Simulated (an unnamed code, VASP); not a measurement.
# Cross-check of Pd (Pd(100)) between VASP and the unnamed code

Aim: how closely do two programs agree when they are given the same cell, functional and k mesh?

Calculated with the unnamed code; plane waves, with VASP 6.6.1 beside it; single point at PBE.

### Step 1. The structure

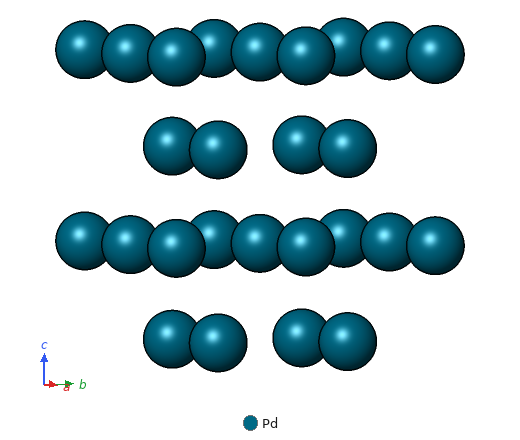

The cell as given, from the side, with the c axis up (palladium blue). Some periodic images of atoms are drawn too.

The cell holds 16 atoms: 16 Pd. Its edges and angles: a = 5.572 Å, b = 5.572 Å, c = 20.910 Å, α = 90.0°, β = 90.0°, γ = 90.0°. It derives from Pd. As first built, before any earlier steps moved the atoms: 4 layers of fcc Pd, cut at this functional's lattice. Vacuum lies along c.

Structure file:

```cif
data_structure
_symmetry_space_group_name_H-M 'P 1'
_symmetry_Int_Tables_number 1
_cell_length_a 5.5719
_cell_length_b 5.5719
_cell_length_c 20.9099
_cell_angle_alpha 90.000
_cell_angle_beta 90.000
_cell_angle_gamma 90.000
_cell_volume 649.16
loop_
_atom_site_label
_atom_site_type_symbol
_atom_site_fract_x
_atom_site_fract_y
_atom_site_fract_z
_atom_site_occupancy
Pd1 Pd 0.25000 0.25000 0.35868 1
Pd2 Pd 0.75000 0.25000 0.35868 1
Pd3 Pd 0.25000 0.75000 0.35868 1
Pd4 Pd 0.75000 0.75000 0.35868 1
Pd5 Pd 0.00000 0.00000 0.45289 1
Pd6 Pd 0.50000 0.00000 0.45289 1
Pd7 Pd 0.00000 0.50000 0.45289 1
Pd8 Pd 0.50000 0.50000 0.45289 1
Pd9 Pd 0.25000 0.25000 0.54604 1
Pd10 Pd 0.75000 0.25000 0.54604 1
Pd11 Pd 0.25000 0.75000 0.54604 1
Pd12 Pd 0.75000 0.75000 0.54604 1
Pd13 Pd 0.00000 0.00000 0.63847 1
Pd14 Pd 0.50000 0.00000 0.63847 1
Pd15 Pd 0.00000 0.50000 0.63847 1
Pd16 Pd 0.50000 0.50000 0.63847 1
```

### Step 2. The unnamed code: single point, PBE

The unnamed code runs on its default PAW (the set named soft_2) files.

With cell and atoms fixed, the geometry can't cause a difference; cores, projectors, grids and the points listed under the comparison can.

File input.yaml:

```yaml
crystal:
  lattice:
    - [5.5718708911, 0.0, 0.0]
    - [0.0, 5.5718708911, 0.0]
    - [0.0, 0.0, 20.9098615365]
  atoms:
    - { symbol: Pd, position: [0.25, 0.25, 0.35868243] }
    - { symbol: Pd, position: [0.75, 0.25, 0.35868243] }
    - { symbol: Pd, position: [0.25, 0.75, 0.35868243] }
    - { symbol: Pd, position: [0.75, 0.75, 0.35868243] }
    - { symbol: Pd, position: [0.0, 0.0, 0.45289414] }
    - { symbol: Pd, position: [0.5, 0.0, 0.45289414] }
    - { symbol: Pd, position: [0.0, 0.5, 0.45289414] }
    - { symbol: Pd, position: [0.5, 0.5, 0.45289414] }
    - { symbol: Pd, position: [0.25, 0.25, 0.5460390419] }
    - { symbol: Pd, position: [0.75, 0.25, 0.5460390419] }
    - { symbol: Pd, position: [0.25, 0.75, 0.5460390419] }
    - { symbol: Pd, position: [0.75, 0.75, 0.5460390419] }
    - { symbol: Pd, position: [0.0, 0.0, 0.6384658599] }
    - { symbol: Pd, position: [0.5, 0.0, 0.6384658599] }
    - { symbol: Pd, position: [0.0, 0.5, 0.6384658599] }
    - { symbol: Pd, position: [0.5, 0.5, 0.6384658599] }
hamiltonian:
  xc: pbe
  pseudopotentials: { kind: paw }
kpoints:
  mp_grid: { grid: [4, 4, 1] }
scf:
  occupations: { method: methfessel_paxton, width: 0.15 }
  n_extra_bands: 8
efield:
  axis: 3
  dipole_correction: true
  ramp_width: 0.04
output:
  forces: true
  eigenvalues: true
```

Launch:

```sh
$ dft run input.yaml --threads 4 --pin off --max-ram 9216MiB --backend cpu --events-out ev --progress --plain --runs-dir out
```

Numbers of over 12 decimals in the logs are rounded to 6 here.

Output:

```text
scf.n_extra_bands = 8 over 144 filled bands (N_el = 288.0): the run solves 152 bands
Engine: dft, aarch64-unknown-linux-gnu
Pseudopotentials: kind: paw
Pseudopotential: Pd, paw, valence charge 18, recommended cutoff 420 eV (normal), Pd.paw
Functional definition: PBE
  parameter kappa = 0.804
  parameter beta = 0.066725
  exchange = pbe_x(kappa = kappa, mu = beta*pi^2/3)
  correlation = pbe_c(beta = beta)
Crystal: 16 atoms, lattice volume = 649.162 Å³
Basis set: ecut = 420 eV, 12729 PW (Γ), exchange–correlation on 80×80×288 points (8 copies of the dense FFT grid, shifted against one another)
Bands: 152, of which v1, the nominal top of the filled ones, is band 144 counted from 1 (143 counted from 0)
Symmetry: 32 space group operations
Space group: P4mm (ITA 99), of the structure as read, at distance tolerance 8.7e-5 Å
k-points: 6 of 16
Non-local potential: Pd, projectors of the file, l = 0: 2, l = 1: 2, l = 2: 2, l = 3: 1
PAW form: soft (Blöchl's): semilocal exchange-correlation on the pseudo side does not see the compensation charge
PAW one-centre angular grid: Pd, 590 points (default); XC on 64 Gauss nodes
Initial density: superposition of atomic densities (neutral atoms: chi_scale 0, normalization atom), corrected by the library's trained network
Initial wavefunctions: pseudopotential atomic-orbital guess
Functional: x = pbe(κ = 0.804, μ = 0.219515), c = pbe(β = 0.066725)
SCF iter   1: F=—  HF=-111559.650075 eV  |F-HF|=—  |Δ(HF+E_count)|=         —  Δρ=9.48e-3  dr2=3.32e0  ethr=1.77e-3  p=0.001 e·Å  D=2.19e-4 V/Å  ΔV_dip=-0.00 eV  dr2_dipole=2.69e-2  V_vac-E_F(+/−)=4.82/4.82 eV  ⟨swp⟩=6.7  Hψ=3460  notcnv=0
efield: sawtooth ramp at fractional position 0.9786 (placed from the atoms, in the widest stretch of the axis that holds none; the zero of the levels goes with the place), width 0.0400; the density the first Hamiltonian is built on has a dipole p = 0.001 e·Å; the dipole correction subtracts the counter field D = 2.19e-4 V/Å, which shifts the + side's vacuum level by -0.00 eV against the − side's; the planar-averaged density in the ramp window peaks in size at 2.6e-5 e/Å³
preconditioner: auto → LDOS  [metal: Δε(μ)=0.045 eV  Ē_g=2.965 eV  σ=0.150 eV  W_gap=0.25  n_scr=130 (ndim 8)  ℏωp=18.4 eV  f_vac=0.568  D(μ)=45.53/eV (n_scr^D=482)  β→1.0]
SCF iter   2: F=—  HF=-111559.578267 eV  |F-HF|=—  |Δ(HF+E_count)|=   7.18e-2  S|Δr|=    0.00e0  Δρ=8.16e-3  dr2=7.51e-1  ethr=1.15e-3  p=-0.001 e·Å  D=-1.68e-4 V/Å  ΔV_dip=0.00 eV  dr2_dipole=1.78e-3  V_vac-E_F(+/−)=5.09/5.08 eV  ⟨swp⟩=1.8  Hψ=1166  notcnv=0  defer=1
SCF iter   3: F=—  HF=-111559.551305 eV  |F-HF|=—  |Δ(HF+E_count)|=   2.70e-2  S|Δr|=    0.00e0  Δρ=3.36e-3  dr2=5.24e-1  ethr=2.61e-4  p=0.000 e·Å  D=6.60e-5 V/Å  ΔV_dip=-0.00 eV  dr2_dipole=7.62e-4  V_vac-E_F(+/−)=5.04/5.05 eV  ⟨swp⟩=2.0  Hψ=1347  notcnv=0  defer=1
SCF iter   4: F=—  HF=-111559.531850 eV  |F-HF|=—  |Δ(HF+E_count)|=   1.95e-2  S|Δr|=    0.00e0  Δρ=1.65e-3  dr2=2.83e-2  ethr=1.82e-4  p=0.001 e·Å  D=1.66e-4 V/Å  ΔV_dip=-0.00 eV  dr2_dipole=1.02e-3  V_vac-E_F(+/−)=5.15/5.15 eV  ⟨swp⟩=1.8  Hψ=987  notcnv=0  defer=1
SCF iter   5: F=—  HF=-111559.533169 eV  |F-HF|=—  |Δ(HF+E_count)|=   1.32e-3  S|Δr|=    0.00e0  Δρ=6.38e-4  dr2=6.12e-3  ethr=9.83e-6  p=0.001 e·Å  D=2.08e-4 V/Å  ΔV_dip=-0.00 eV  dr2_dipole=8.93e-4  V_vac-E_F(+/−)=5.16/5.16 eV  ⟨swp⟩=2.0  Hψ=1266  notcnv=0  defer=1
SCF iter   6: F=—  HF=-111559.533696 eV  |F-HF|=—  |Δ(HF+E_count)|=   5.27e-4  S|Δr|=    0.00e0  Δρ=1.81e-4  dr2=8.31e-4  ethr=2.12e-6  p=0.001 e·Å  D=2.44e-4 V/Å  ΔV_dip=-0.01 eV  dr2_dipole=2.31e-4  V_vac-E_F(+/−)=5.15/5.16 eV  ⟨swp⟩=2.2  Hψ=1232  notcnv=0
SCF iter   7: F=—  HF=-111559.533719 eV  |F-HF|=—  |Δ(HF+E_count)|=   2.34e-5  S|Δr|=    0.00e0  Δρ=8.25e-5  dr2=9.80e-5  ethr=2.89e-7  p=0.001 e·Å  D=2.09e-4 V/Å  ΔV_dip=-0.00 eV  dr2_dipole=1.90e-5  V_vac-E_F(+/−)=5.14/5.15 eV  ⟨swp⟩=1.8  Hψ=1142  notcnv=0
SCF iter   8: F=—  HF=-111559.533902 eV  |F-HF|=—  |Δ(HF+E_count)|=   1.83e-4  S|Δr|=    0.00e0  Δρ=2.89e-5  dr2=1.72e-5  ethr=3.40e-8  p=0.001 e·Å  D=2.03e-4 V/Å  ΔV_dip=-0.00 eV  dr2_dipole=3.24e-7  V_vac-E_F(+/−)=5.14/5.15 eV  ⟨swp⟩=2.0  Hψ=1362  notcnv=0
SCF iter   9: F=—  HF=-111559.533902 eV  |F-HF|=—  |Δ(HF+E_count)|=   6.07e-7  S|Δr|=    0.00e0  Δρ=2.35e-5  dr2=6.02e-6  ethr=5.96e-9  p=0.001 e·Å  D=1.90e-4 V/Å  ΔV_dip=-0.00 eV  dr2_dipole=1.19e-9  V_vac-E_F(+/−)=5.14/5.14 eV  ⟨swp⟩=2.0  Hψ=1352  notcnv=0
SCF iter  10: F=—  HF=-111559.533903 eV  |F-HF|=—  |Δ(HF+E_count)|=   5.62e-7  S|Δr|=    0.00e0  Δρ=1.47e-5  dr2=4.47e-6  ethr=2.09e-9  p=0.001 e·Å  D=1.86e-4 V/Å  ΔV_dip=-0.00 eV  dr2_dipole=1.24e-7  V_vac-E_F(+/−)=5.14/5.14 eV  ⟨swp⟩=2.2  Hψ=1263  notcnv=0
SCF iter  11: F=—  HF=-111559.533903 eV  |F-HF|=—  |Δ(HF+E_count)|=   4.47e-7  S|Δr|=    0.00e0  Δρ=9.32e-6  dr2=1.20e-6  ethr=1.55e-9  p=0.001 e·Å  D=1.79e-4 V/Å  ΔV_dip=-0.00 eV  dr2_dipole=1.39e-10  V_vac-E_F(+/−)=5.14/5.14 eV  ⟨swp⟩=1.2  Hψ=913  notcnv=0
SCF iter  12: F=—  HF=-111559.533904 eV  |F-HF|=—  |Δ(HF+E_count)|=   3.08e-7  S|Δr|=    0.00e0  Δρ=4.70e-6  dr2=3.22e-7  ethr=4.18e-10  p=0.001 e·Å  D=1.76e-4 V/Å  ΔV_dip=-0.00 eV  dr2_dipole=2.71e-12  V_vac-E_F(+/−)=5.14/5.14 eV  ⟨swp⟩=2.0  Hψ=1141  notcnv=0
SCF iter  13: F=-111559.533904 eV  HF=-111559.533904 eV  |F-HF|=3.06e-8  |Δ(HF+E_count)|=   1.63e-7  S|Δr|=    0.00e0  Δρ=1.80e-6  dr2=4.48e-8  ethr=3.47e-11  p=0.001 e·Å  D=1.74e-4 V/Å  ΔV_dip=-0.00 eV  dr2_dipole=4.46e-9  V_vac-E_F(+/−)=5.14/5.14 eV  ⟨swp⟩=5.8  Hψ=3327  notcnv=0
SCF 1 converged in 13 iterations: F = -111559.533904 eV  dr2 = 4.48e-8
  greatest PAW one-centre occupation: 0.999 electrons in one spin orbital (limit 2), on the Pd atom at site 15 (counted from 0), in its partial waves of l = 0
SCF converged after 13 iterations
Stability not checked: this state was not tested for a lower state beside it, because cold or Methfessel-Paxton smearing, or corrected tetrahedra, fill the levels in a way that the test cannot read (fill_not_monotonic; see scf.lower_state_search)
Free energy (F): -111559.533904 eV
Harris-Foulkes:  -111559.533904 eV  (|F-HF|=3.06e-8)
Internal energy: -111559.457141 eV  (E = F + TS)
E sigma→0 (E₀):  -111559.514713 eV
Entropy (-TS):   -0.076763 eV (-4.798 meV/atom)
Fermi energy:    3.925361 eV
Step filling:    the computed levels leave a gap of 0.0000 eV = 0.0 smearing widths at the electron count; against every level under it full and every level over it empty, smearing changes F+E_penalty+E_count by -45.055 meV and its σ→0 estimate by -25.864 meV
Dipole field:    D = 0.000125 V/Å  (p = 0.000447 e·Å, saw-weighted, corrected)
Work function:   Φ+ = 5.1390 eV   Φ− = 5.1416 eV
Levels:          The Fermi level and band energies are counted from a zero that moves with the ramp; work functions are not
--- Per-component energies (eV) ---
  E_band       = -6656.310554
  E_kinetic    = 8208.547308
  E_local      = -368298.991128  (includes V_loc(G=0)·N_el)
  E_nonlocal   = 3483.392320
  E_hartree    = 179298.387335
  E_xc         = -2685.406594
  E_vxc        = -3367.036671  (∫ρ·V_xc dr)
  E_paw        = -60009.103665  (= ΣΔE_a)
  E_vpaw       = -5279.000195  (= ΣTr[D̂ρ^β])
  E_aug_tail   = 0.003367  (compensation charges beyond the density's cutoff)
  E_efield     = 0.000000  (sawtooth field / dipole correction)
  E_vefield    = -0.000335  (∫n·V_field dr)
  E_ewald      = 128443.713917
  E_smearing   = -0.076763  (= −TS)
  E_closure    = 0.000000  (closes the sum)
  Σ components = -111559.533904   (vs F -111559.533904, Δ=0.00e0)
--- Forces (eV/Å), atoms counted from 1 ---
  atom   1  Pd    -0.00000000     0.00000000     0.14348357
  atom   2  Pd    -0.00000000     0.00000000     0.14348357
  atom   3  Pd    -0.00000000    -0.00000000     0.14348357
  atom   4  Pd    -0.00000000    -0.00000000     0.14348357
  atom   5  Pd    -0.00000000     0.00000000    -0.18189323
  atom   6  Pd    -0.00000000    -0.00000000    -0.18189323
  atom   7  Pd    -0.00000000     0.00000000    -0.18189323
  atom   8  Pd    -0.00000000    -0.00000000    -0.18189323
  atom   9  Pd    -0.00000000     0.00000000     0.01023264
  atom  10  Pd    -0.00000000    -0.00000000     0.01023264
  atom  11  Pd    -0.00000000     0.00000000     0.01023264
  atom  12  Pd    -0.00000000     0.00000000     0.01023264
  atom  13  Pd     0.00000000    -0.00000000     0.02819182
  atom  14  Pd     0.00000000    -0.00000000     0.02819182
  atom  15  Pd     0.00000000     0.00000000     0.02819182
  atom  16  Pd     0.00000000    -0.00000000     0.02819182
  max |Σ_I F_I| component: 5.92e-5 eV/Å
--- Band table (eV; the first three rows and the last of 6) ---
  k-point 0: bands = [... 140 lower, 3.9262, 4.0344, 4.0344, 4.1656, 4.1883, 4.4989, 4.5391, 5.1750, ... 4 higher]
  k-point 1: bands = [... 140 lower, 3.8311, 3.8503, 3.8602, 3.9070, 3.9191, 4.0795, 4.0977, 4.1509, ... 4 higher]
  k-point 2: bands = [... 140 lower, 3.9077, 3.9077, 3.9592, 3.9592, 3.9595, 3.9595, 3.9805, 3.9805, ... 4 higher]
  k-point 5: bands = [... 140 lower, 3.4684, 3.4684, 3.4684, 3.4684, 3.9604, 3.9604, 3.9604, 3.9604, ... 4 higher]
```

The job ended after 13 s (4 threads of Arm Neoverse V2, shared host; peak memory 1.9 GiB; 49 s of CPU time).

Reading the cycles: dr2 is the Hartree energy of the density residual (eV), the measure of convergence; HF is the Harris–Foulkes estimate of the energy, which meets the free energy F at convergence.

(Part 1 of 2 ends here.)

[Lines on the potential files, build, host, timing and source positions are cut from VASP's logs without a mark.]

[Logs are printed without paths, hosts, clocks, repeated set-up lines and the standing remarks that a program may print on its own settings, such as how far it seeks lower states.]

[Hosts, paths, dates, database ids (printed as entryN), source tags and the programs' standing remarks are cut or masked in the printed files.]
